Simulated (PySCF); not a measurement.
# H2O: NMR shifts at several levels of theory

How much do the NMR shifts of H2O (`O`) depend on the level of theory, and what does each level cost?

Programs: PySCF 2.14.0, with density-fitted response routines of our own. Each step states its level of theory. These are calculated values for one molecule in the gas phase, unless marked as measured. Atoms count from 0, in the outputs and in this text.

## 1. The starting structure

3 atoms, charge 0, multiplicity 1; geometry from: GFN2-xTB.

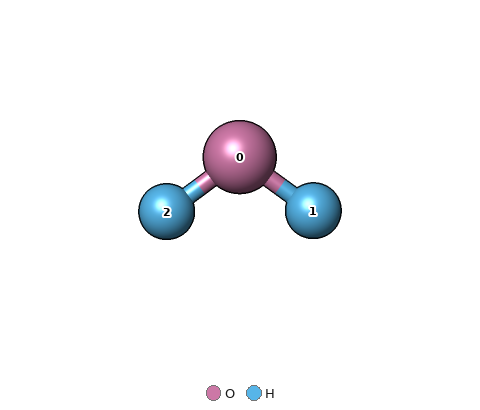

As it starts; oxygen pink, hydrogen blue, atoms numbered.

## 2. Shielding tensors: X3LYP/6-31++G**

Job settings and geometry (Å):

```
{"job": {"kind": "nmr", "xc": "X3LYP", "basis": "6-31++G**", "pop": false}, "charge": 0, "multiplicity": 1}
O      0.004291     0.378521    -0.002555
H     -0.768585    -0.189524    -0.011120
H      0.775774    -0.191535     0.001121
```

Method: GIAO X3LYP/6-31++G** NMR shielding, non-relativistic, gas phase.

Started as:

```bash
$ OMP_NUM_THREADS=1 python probes_run.py task.json out
```

One launch serves the whole session: the jobs run in the order shown.

Log:

```text
coarse grid: 2328 points
cycle   1  E = -76.3351571676  dE =  1.017e-02  |g| = 6.447e-01  |ddm| = 1.170e+00
cycle   2  E = -76.1978707348  dE =  1.373e-01  |g| = 1.059e+00  |ddm| = 1.020e+00
cycle   3  E = -76.4142709152  dE = -2.164e-01  |g| = 3.552e-02  |ddm| = 6.479e-01
cycle   4  E = -76.4145365227  dE = -2.656e-04  |g| = 4.476e-03  |ddm| = 2.213e-02
cycle   5  E = -76.4145402034  dE = -3.681e-06  |g| = 6.903e-04  |ddm| = 2.855e-03
final grid: 21952 points
cycle   6  E = -76.4035151069  dE = -6.861e-06  |g| = 1.212e-03  |ddm| = 5.311e-03
cycle   7  E = -76.4035148143  dE =  2.926e-07  |g| = 1.809e-03  |ddm| = 1.660e-03
cycle   8  E = -76.4035154088  dE = -5.945e-07  |g| = 5.261e-05  |ddm| = 1.005e-03
cycle   9  E = -76.4035154095  dE = -7.139e-10  |g| = 1.272e-05  |ddm| = 4.981e-05
converged SCF energy = -76.4035154095

GIAO shielding tensors (ppm)
atom      isotropic    diamagn.    paramagn.     s11        s22        s33       span
  0 O      336.179     386.795     -50.616    313.048    333.160    362.329     49.281
  1 H       31.084      29.562       1.523     23.891     25.415     43.948     20.057
  2 H       31.083      29.558       1.525     23.890     25.414     43.946     20.056
```

Wall time 0.2 s (1 thread, shared host).

The references, computed at this level on geometries of the same kind, shield at (ppm): 1H TMS 31.95, 17O H2O 336.2. Their shielding less the atom's gives the shift. The references are single molecules in the gas phase, so shifts against H2O, NH3, PH3, H3PO4 or CFCl3 are not on the usual liquid scales and can be off by tens of ppm. This molecule is itself the reference for 17O, where its shift is zero by definition. Atoms listed in one row are averaged.

```
 atoms            environment  σ (ppm)  δ (ppm)
H1, H2  hydrogen on an oxygen    31.08     0.87
    O0   oxygen bonded to 2 H    336.2      0.0
```

## 3. Nuclear shieldings: PW91/6-31++G**

Job settings and geometry (Å):

```
{"job": {"kind": "nmr", "xc": "PW91", "basis": "6-31++G**", "pop": false}, "charge": 0, "multiplicity": 1}
O      0.004291     0.378521    -0.002555
H     -0.768585    -0.189524    -0.011120
H      0.775774    -0.191535     0.001121
```

With the program's defaults for keys left out, this is: GIAO PW91/6-31++G** NMR shielding, non-relativistic, gas phase.

Log:

```text
coarse grid: 2328 points
cycle   1  E = -76.3157518659  dE =  6.182e-02  |g| = 7.324e-01  |ddm| = 1.185e+00
cycle   2  E = -75.8912554502  dE =  4.245e-01  |g| = 1.600e+00  |ddm| = 1.468e+00
cycle   3  E = -76.4183441384  dE = -5.271e-01  |g| = 5.208e-02  |ddm| = 1.091e+00
cycle   4  E = -76.4189857175  dE = -6.416e-04  |g| = 1.062e-02  |ddm| = 4.369e-02
cycle   5  E = -76.4190076611  dE = -2.194e-05  |g| = 1.689e-03  |ddm| = 6.019e-03
cycle   6  E = -76.4190082516  dE = -5.906e-07  |g| = 4.235e-05  |ddm| = 1.206e-03
final grid: 21952 points
cycle   7  E = -76.4046912152  dE = -1.021e-05  |g| = 8.190e-04  |ddm| = 6.857e-03
cycle   8  E = -76.4046913330  dE = -1.178e-07  |g| = 5.584e-04  |ddm| = 1.051e-03
cycle   9  E = -76.4046913556  dE = -2.258e-08  |g| = 4.409e-04  |ddm| = 5.578e-04
cycle  10  E = -76.4046913923  dE = -3.667e-08  |g| = 1.040e-05  |ddm| = 2.591e-04
cycle  11  E = -76.4046913923  dE = -2.339e-11  |g| = 9.918e-07  |ddm| = 7.760e-06
converged SCF energy = -76.4046913923

GIAO shielding tensors (ppm)
atom      isotropic    diamagn.    paramagn.     s11        s22        s33       span
  0 O      336.768     386.671     -49.903    312.524    336.139    361.642     49.118
  1 H       31.253      29.665       1.588     24.139     25.667     43.954     19.815
  2 H       31.252      29.662       1.590     24.138     25.666     43.952     19.813
```

It took 0.3 s on 1 thread, shared host.

In short: δ O0 0.0, H1 0.54 ppm (means over like atoms).

## 4. Shielding tensors: HF/def2-SVPD

Job settings and geometry (Å):

```
{"job": {"kind": "nmr", "xc": "HF", "basis": "def2-SVPD", "pop": false}, "charge": 0, "multiplicity": 1}
O      0.004291     0.378521    -0.002555
H     -0.768585    -0.189524    -0.011120
H      0.775774    -0.191535     0.001121
```

With the program's defaults for keys left out, this is: GIAO HF/def2-SVPD NMR shielding, non-relativistic, gas phase.

Log:

```text
final grid: 21952 points
cycle   1  E = -75.9408969558  dE = -1.548e-01  |g| = 4.097e-01  |ddm| = 1.309e+00
cycle   2  E = -75.9648297279  dE = -2.393e-02  |g| = 2.266e-01  |ddm| = 3.794e-01
cycle   3  E = -75.9739336358  dE = -9.104e-03  |g| = 2.674e-02  |ddm| = 1.378e-01
cycle   4  E = -75.9741005332  dE = -1.669e-04  |g| = 4.960e-03  |ddm| = 1.940e-02
cycle   5  E = -75.9741122892  dE = -1.176e-05  |g| = 9.739e-04  |ddm| = 5.787e-03
cycle   6  E = -75.9741129155  dE = -6.264e-07  |g| = 1.724e-04  |ddm| = 1.544e-03
cycle   7  E = -75.9741129371  dE = -2.161e-08  |g| = 2.477e-05  |ddm| = 3.321e-04
cycle   8  E = -75.9741129375  dE = -3.862e-10  |g| = 3.066e-06  |ddm| = 4.051e-05
converged SCF energy = -75.9741129375

GIAO shielding tensors (ppm)
atom      isotropic    diamagn.    paramagn.     s11        s22        s33       span
  0 O      336.776     381.949     -45.173    312.785    324.357    373.185     60.400
  1 H       30.740      31.188      -0.448     23.383     24.735     44.102     20.720
  2 H       30.739      31.184      -0.445     23.382     24.734     44.100     20.718
```

It took 0.1 s on 1 thread, shared host.

Key values: δ O0 0.0, H1 1.63 ppm (means over like atoms).

## 5. Shielding tensors: LDA/def2-SVPD

Job settings and geometry (Å):

```
{"job": {"kind": "nmr", "xc": "LDA", "basis": "def2-SVPD", "pop": false}, "charge": 0, "multiplicity": 1}
O      0.004291     0.378521    -0.002555
H     -0.768585    -0.189524    -0.011120
H      0.775774    -0.191535     0.001121
```

Method: GIAO LDA/def2-SVPD NMR shielding, non-relativistic, gas phase.

Log:

```text
coarse grid: 2328 points
cycle   1  E = -75.7058212287  dE =  4.612e-02  |g| = 7.175e-01  |ddm| = 1.381e+00
cycle   2  E = -75.2768482472  dE =  4.290e-01  |g| = 1.621e+00  |ddm| = 1.224e+00
cycle   3  E = -75.8045387243  dE = -5.277e-01  |g| = 4.272e-02  |ddm| = 8.643e-01
cycle   4  E = -75.8050069711  dE = -4.682e-04  |g| = 1.065e-02  |ddm| = 4.612e-02
cycle   5  E = -75.8050260739  dE = -1.910e-05  |g| = 2.549e-03  |ddm| = 5.299e-03
cycle   6  E = -75.8050273303  dE = -1.256e-06  |g| = 1.875e-04  |ddm| = 1.379e-03
final grid: 21952 points
cycle   7  E = -75.8196848947  dE = -1.041e-05  |g| = 3.160e-03  |ddm| = 1.078e-02
cycle   8  E = -75.8196797516  dE =  5.143e-06  |g| = 6.186e-03  |ddm| = 4.911e-03
cycle   9  E = -75.8196867318  dE = -6.980e-06  |g| = 2.181e-04  |ddm| = 3.385e-03
cycle  10  E = -75.8196867413  dE = -9.491e-09  |g| = 1.378e-05  |ddm| = 1.590e-04
cycle  11  E = -75.8196867413  dE = -3.691e-11  |g| = 1.950e-06  |ddm| = 8.022e-06
converged SCF energy = -75.8196867413

GIAO shielding tensors (ppm)
atom      isotropic    diamagn.    paramagn.     s11        s22        s33       span
  0 O      344.222     378.968     -34.746    317.785    337.651    377.230     59.445
  1 H       30.854      31.317      -0.463     23.737     25.078     43.748     20.010
  2 H       30.853      31.313      -0.460     23.737     25.077     43.745     20.009
```

Wall time 0.2 s (1 thread, shared host).

In short: δ O0 0.0, H1 0.53 ppm (means over like atoms).

## 6. Shielding tensors: PBE/def2-SVPD

Job settings and geometry (Å):

```
{"job": {"kind": "nmr", "xc": "PBE", "basis": "def2-SVPD", "pop": false}, "charge": 0, "multiplicity": 1}
O      0.004291     0.378521    -0.002555
H     -0.768585    -0.189524    -0.011120
H      0.775774    -0.191535     0.001121
```

With the program's defaults for keys left out, this is: GIAO PBE/def2-SVPD NMR shielding, non-relativistic, gas phase.

Log:

```text
coarse grid: 2328 points
cycle   1  E = -76.1792715458  dE =  4.671e-02  |g| = 7.089e-01  |ddm| = 1.400e+00
cycle   2  E = -75.7598664286  dE =  4.194e-01  |g| = 1.591e+00  |ddm| = 1.225e+00
cycle   3  E = -76.2758317073  dE = -5.160e-01  |g| = 4.359e-02  |ddm| = 8.666e-01
cycle   4  E = -76.2763065297  dE = -4.748e-04  |g| = 1.019e-02  |ddm| = 3.853e-02
cycle   5  E = -76.2763246847  dE = -1.816e-05  |g| = 2.186e-03  |ddm| = 5.485e-03
cycle   6  E = -76.2763256472  dE = -9.624e-07  |g| = 1.022e-04  |ddm| = 1.482e-03
final grid: 21952 points
cycle   7  E = -76.2955566302  dE = -1.248e-05  |g| = 4.181e-03  |ddm| = 1.732e-02
cycle   8  E = -76.2955475394  dE =  9.091e-06  |g| = 8.154e-03  |ddm| = 6.813e-03
cycle   9  E = -76.2955598619  dE = -1.232e-05  |g| = 2.194e-04  |ddm| = 4.522e-03
cycle  10  E = -76.2955598727  dE = -1.083e-08  |g| = 4.513e-06  |ddm| = 1.750e-04
cycle  11  E = -76.2955598727  dE = -3.851e-12  |g| = 6.916e-07  |ddm| = 3.269e-06
converged SCF energy = -76.2955598727

GIAO shielding tensors (ppm)
atom      isotropic    diamagn.    paramagn.     s11        s22        s33       span
  0 O      337.802     379.295     -41.493    309.961    332.106    371.339     61.378
  1 H       31.334      31.816      -0.481     24.376     25.844     43.784     19.408
  2 H       31.333      31.811      -0.478     24.375     25.843     43.782     19.407
```

Wall time 0.4 s (1 thread, shared host).

In short: δ O0 0.0, H1 0.45 ppm (means over like atoms).

## 7. NMR shieldings: BLYP/def2-SVPD

Job settings and geometry (Å):

```
{"job": {"kind": "nmr", "xc": "BLYP", "basis": "def2-SVPD", "pop": false}, "charge": 0, "multiplicity": 1}
O      0.004291     0.378521    -0.002555
H     -0.768585    -0.189524    -0.011120
H      0.775774    -0.191535     0.001121
```

Level: GIAO BLYP/def2-SVPD NMR shielding, non-relativistic, gas phase.

Log:

```text
coarse grid: 2328 points
cycle   1  E = -76.2355951341  dE =  5.892e-02  |g| = 7.450e-01  |ddm| = 1.414e+00
cycle   2  E = -75.7112567647  dE =  5.243e-01  |g| = 1.749e+00  |ddm| = 1.313e+00
cycle   3  E = -76.3417570006  dE = -6.305e-01  |g| = 4.706e-02  |ddm| = 9.507e-01
cycle   4  E = -76.3423421630  dE = -5.852e-04  |g| = 1.143e-02  |ddm| = 4.831e-02
cycle   5  E = -76.3423652924  dE = -2.313e-05  |g| = 2.579e-03  |ddm| = 6.055e-03
cycle   6  E = -76.3423666663  dE = -1.374e-06  |g| = 1.356e-04  |ddm| = 1.709e-03
final grid: 21952 points
cycle   7  E = -76.3625379965  dE = -1.366e-05  |g| = 1.372e-03  |ddm| = 1.302e-02
cycle   8  E = -76.3625374727  dE =  5.238e-07  |g| = 2.250e-03  |ddm| = 2.032e-03
cycle   9  E = -76.3625383964  dE = -9.237e-07  |g| = 3.366e-04  |ddm| = 1.382e-03
cycle  10  E = -76.3625384181  dE = -2.173e-08  |g| = 2.860e-06  |ddm| = 2.129e-04
cycle  11  E = -76.3625384181  dE = -1.862e-12  |g| = 1.069e-06  |ddm| = 2.827e-06
converged SCF energy = -76.3625384181

GIAO shielding tensors (ppm)
atom      isotropic    diamagn.    paramagn.     s11        s22        s33       span
  0 O      335.736     378.064     -42.328    307.239    329.775    370.195     62.957
  1 H       31.367      31.946      -0.578     24.484     25.969     43.649     19.165
  2 H       31.366      31.941      -0.575     24.483     25.968     43.647     19.164
```

Wall time 0.4 s (1 thread, shared host).

Key values: δ O0 0.0, H1 0.58 ppm (means over like atoms).

(Continued in part 2 of 2.)
